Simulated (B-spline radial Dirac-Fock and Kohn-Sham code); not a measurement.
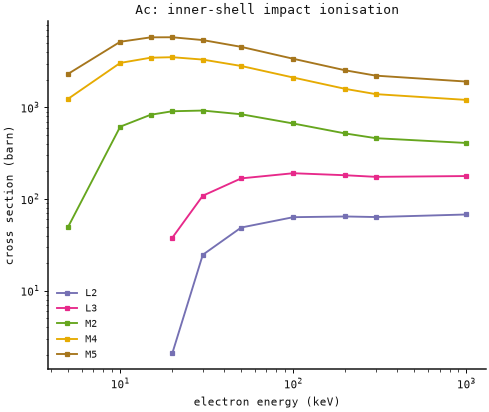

Inner-shell ionisation cross sections by electron impact. The figure is for the actinium atom. Computed with a B-spline radial atomic code: the relativistic binary-encounter-Bethe model (direct ionisation alone). The model is low by up to a factor of two for deep shells of heavy atoms.

### What are the binding energy and the largest computed cross section of L2?

19.08 keV; 67.9 b at 1.0 MeV.
